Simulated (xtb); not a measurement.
# C3H11BP− (SMILES CCC[BH2-]P): GFN0-xTB

What is the vertical singlet–triplet gap of C3H11BP− at GFN0-xTB? 

Program for the calculation: xtb 6.7.1.

4 further runs of the same task are left out: 4 set aside as unsound or not needed.

## (1) The structure to begin with

C3H11BP− has 16 atoms, charge -1, and is taken as a singlet. As SMILES, `CCC[BH2-]P`. Geometry: relaxed at GFN2-xTB. This is one conformer, not always the lowest.

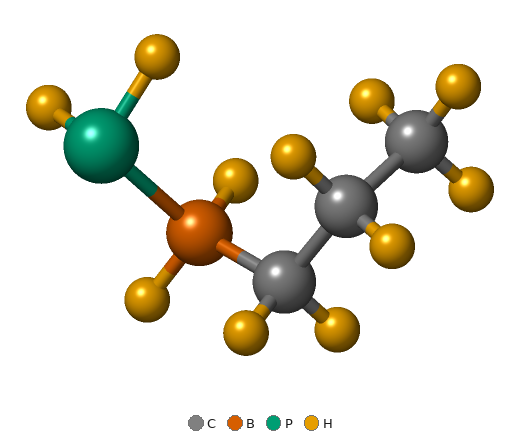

Viewed from a chosen angle; carbon grey, boron orange, phosphorus teal, hydrogen amber.

## (2) Energy and forces at GFN0-xTB

coord reads:

```
$coord angs
     0.4792200     1.1682200    -1.4269100  C
     1.0324300     0.7833800    -0.0609100  C
     0.9044000    -0.7131400     0.2245000  C
    -0.6256600    -1.2896600     0.3948600  B
    -1.5725600    -0.2974400     1.8707000  P
     0.5526900     2.2450900    -1.5978800  H
     1.0275600     0.6539500    -2.2174000  H
    -0.5636300     0.8715000    -1.4891100  H
     0.4838900     1.3295500     0.7138900  H
     2.0861800     1.1013400    -0.0040900  H
     1.4181200    -1.2620300    -0.5772600  H
     1.4695400    -0.9187800     1.1420600  H
    -0.5955100    -2.4442000     0.7738400  H
    -1.2996100    -1.1921400    -0.6063300  H
    -1.9755200     0.8331400     1.1764800  H
    -2.8215300    -0.8687700     1.6835600  H
$end
```

Run with:

```
$ xtb coord --grad -c -1 --uhf 0 --gfn 0 | tee run.log
```

Output:

```text
* xtb version 6.7.1
[...]
          :  # basis functions                  48          :
[...]
          :  # electrons                        32          :
[...]
 Zeroth order Hamiltonian       ...        0 min,  0.000 sec (  9.826%)
[...]
         ::                     SUMMARY                     ::
         :::::::::::::::::::::::::::::::::::::::::::::::::::::
         :: total energy             -17.661820651696 Eh    ::
         :: gradient norm              0.023976636292 Eh/a0 ::
         :: HOMO-LUMO gap              4.716528725456 eV    ::
         ::.................................................::
         :: H0 energy                -16.728611175448 Eh    ::
         :: repulsion energy           0.214341025447 Eh    ::
         :: electrostat energy        -1.129151317325 Eh    ::
         :: -> Gsolv                   0.000000000000 Eh    ::
         ::    -> Gsasa                0.000000000000 Eh    ::
         ::    -> Gshift               0.000000000000 Eh    ::
         :: dispersion energy         -0.005507726762 Eh    ::
         :: short-range corr.         -0.012891457608 Eh    ::
         :: add. restraining           0.000000000000 Eh    ::
         :: total charge              -1.000000000000 e     ::
         :::::::::::::::::::::::::::::::::::::::::::::::::::::
[...]
        16        2.0000           -0.3889087             -10.5827 (HOMO)
        17                         -0.2155795              -5.8662 (LUMO)
[...]
     #   Z          covCN         q      C6AA      α(0)
     1   6 C        3.751    -0.332    30.801     8.010
     2   6 C        3.797    -0.080    24.650     7.156
     3   6 C        3.721    -0.101    25.216     7.256
     4   5 B        3.665    -0.226    41.158    10.282
     5  15 P        2.903     0.044   161.966    22.810
     6   1 H        0.924    -0.007     3.177     2.787
     7   1 H        0.924     0.013     2.845     2.638
     8   1 H        0.925     0.049     2.338     2.391
     9   1 H        0.924    -0.001     3.076     2.743
    10   1 H        0.923    -0.040     3.845     3.066
    11   1 H        0.923    -0.017     3.373     2.872
    12   1 H        0.924    -0.034     3.727     3.019
    13   1 H        0.918    -0.034     3.719     3.016
    14   1 H        0.921     0.004     2.995     2.707
[...]
     #   Z sym  total        # sym  WBO       # sym  WBO       # sym  WBO
 ---------------------------------------------------------------------------
     1   6 C    3.981 --     2 C    1.025     6 H    0.984     7 H    0.982
                             8 H    0.980
     2   6 C    3.989 --     1 C    1.025     3 C    1.016    10 H    0.978
                             9 H    0.973
     3   6 C    3.861 --     2 C    1.016    12 H    0.980    11 H    0.978
                             4 B    0.868
     4   5 B    3.423 --     3 C    0.868     5 P    0.858    14 H    0.839
                            13 H    0.836
     5  15 P    2.905 --    15 H    0.992    16 H    0.991     4 B    0.858
     6   1 H    0.982 --     1 C    0.984
     7   1 H    0.981 --     1 C    0.982
     8   1 H    0.982 --     1 C    0.980
     9   1 H    0.979 --     2 C    0.973
[...]
          | TOTAL ENERGY              -17.661820651696 Eh   |
          | GRADIENT NORM               0.023976636292 Eh/α |
          | HOMO-LUMO GAP               4.716528725456 eV   |
           -------------------------------------------------
[...]
```

Standard error:

```text
normal termination of xtb
```

Run time: 0.047 s. Hardware: 1 thread of Intel Xeon Platinum 8488C (Sapphire Rapids), shared host.

## (3) The triplet, same level

coord reads:

```
$coord
      0.905594553443      2.207615853310     -2.696469104490  c
      1.951009942847      1.480373651509     -0.115103218251  c
      1.709068307112     -1.347639288516      0.424243514978  c
     -1.182326047133     -2.437104193885      0.746177257570  b
     -2.971707714542     -0.562080138509      3.535110661337  p
      1.044432731819      4.242605225136     -3.019555580017  h
      1.941806976620      1.235786399199     -4.190278708745  h
     -1.065106335623      1.646896317611     -2.814010069441  h
      0.914419574445      2.512485368996      1.349056583109  h
      3.942308846672      2.081230970095     -0.007728979850  h
      2.679858411854     -2.384891061061     -1.090863302701  h
      2.777028129183     -1.736242568784      2.158180617890  h
     -1.125350804476     -4.618868593810      1.462345664280  h
     -2.455906968825     -2.252818102211     -1.145797641144  h
     -3.733191753721      1.574406423471      2.223224991100  h
     -5.331918952415     -1.641737365291      3.181467314375  h
$end
```

Run with:

```
$ xtb --gfn0 --chrg -1 -u 2 --grad -- coord > out.txt
```

Output:

```text
* xtb version 6.7.1
[...]
[WARNING] Please study the warnings concerning your input carefully
-1- prog_main_parseArguments: The use of '--gfn0' is discouraged, please use '--gfn 0' next time
########################################################################
[...]
          :  # basis functions                  48          :
[...]
          :  # electrons                        32          :
[...]
 Zeroth order Hamiltonian       ...        0 min,  0.001 sec (  9.804%)
[...]
         ::                     SUMMARY                     ::
         :::::::::::::::::::::::::::::::::::::::::::::::::::::
         :: total energy             -17.488491412185 Eh    ::
         :: gradient norm              0.107480961594 Eh/a0 ::
         :: HOMO-LUMO gap              0.717431284083 eV    ::
         ::.................................................::
         :: H0 energy                -16.555281935931 Eh    ::
         :: repulsion energy           0.214341025442 Eh    ::
         :: electrostat energy        -1.129151317325 Eh    ::
         :: -> Gsolv                   0.000000000000 Eh    ::
         ::    -> Gsasa                0.000000000000 Eh    ::
         ::    -> Gshift               0.000000000000 Eh    ::
         :: dispersion energy         -0.005507726762 Eh    ::
         :: short-range corr.         -0.012891457608 Eh    ::
         :: add. restraining           0.000000000000 Eh    ::
         :: total charge              -1.000000000000 e     ::
         :::::::::::::::::::::::::::::::::::::::::::::::::::::
[...]
        17        1.0000           -0.2155795              -5.8662 (HOMO)
        18        0.0000           -0.1892144              -5.1488 (LUMO)
[...]
     #   Z          covCN         q      C6AA      α(0)
     1   6 c        3.751    -0.332    30.801     8.010
     2   6 c        3.797    -0.080    24.650     7.156
     3   6 c        3.721    -0.101    25.216     7.256
     4   5 b        3.665    -0.226    41.158    10.282
     5  15 p        2.903     0.044   161.966    22.810
     6   1 h        0.924    -0.007     3.177     2.787
     7   1 h        0.924     0.013     2.845     2.638
     8   1 h        0.925     0.049     2.338     2.391
     9   1 h        0.924    -0.001     3.076     2.743
    10   1 h        0.923    -0.040     3.845     3.066
    11   1 h        0.923    -0.017     3.373     2.872
    12   1 h        0.924    -0.034     3.727     3.019
    13   1 h        0.918    -0.034     3.719     3.016
    14   1 h        0.921     0.004     2.995     2.707
[...]
     #   Z sym  total        # sym  WBO       # sym  WBO       # sym  WBO
 ---------------------------------------------------------------------------
     1   6 c    3.981 --     2 c    1.024     6 h    0.984     7 h    0.982
                             8 h    0.980
     2   6 c    3.990 --     1 c    1.024     3 c    1.015    10 h    0.977
                             9 h    0.967
     3   6 c    3.860 --     2 c    1.015    12 h    0.979    11 h    0.972
                             4 b    0.868
     4   5 b    3.182 --     3 c    0.868    13 h    0.835    14 h    0.830
                             5 p    0.612
     5  15 p    2.689 --    15 h    0.958    16 h    0.952     4 b    0.612
     6   1 h    0.983 --     1 c    0.984
     7   1 h    0.981 --     1 c    0.982
     8   1 h    0.986 --     1 c    0.980
     9   1 h    1.016 --     2 c    0.967
[...]
          | TOTAL ENERGY              -17.488491412185 Eh   |
          | GRADIENT NORM               0.107480961594 Eh/α |
          | HOMO-LUMO GAP               0.717431284083 eV   |
           -------------------------------------------------
[...]
```

Standard error:

```text
normal termination of xtb
```

Run time: 0.063 s. Hardware: 1 thread of Intel Xeon Platinum 8488C (Sapphire Rapids), shared host.

## (4) Results

Level: GFN0-xTB.

```
                                        quantity          value
                           singlet: total energy   -17.66182 Eh
                            singlet: HOMO energy      -10.58 eV
                            singlet: LUMO energy       -5.87 eV
                          singlet: HOMO–LUMO gap        4.72 eV
                      singlet: dispersion energy  -14.46 kJ/mol
               singlet: largest force on an atom     0.552 eV/Å
         singlet: mean polarisability (D4 model)     88.6 bohr³
                           triplet: total energy   -17.48849 Eh
            triplet: HOMO energy (partly filled)       -5.87 eV
                            triplet: LUMO energy       -5.15 eV
                      triplet: dispersion energy  -14.46 kJ/mol
               triplet: largest force on an atom     4.006 eV/Å
         triplet: mean polarisability (D4 model)     88.6 bohr³
vertical energy of the triplet above the singlet       4.717 eV
```

In words: The method runs without spin polarisation, so open shells lack the exchange term that lowers high spin: such gaps come out too high and can have the wrong sign. The largest force (singlet) is 0.55 eV/Å: the shape isn't a stationary point for this species at this level. At this shape the triplet lies 4.72 eV (109 kcal/mol) above the singlet. For an anion a state so high probably lies above electron detachment.
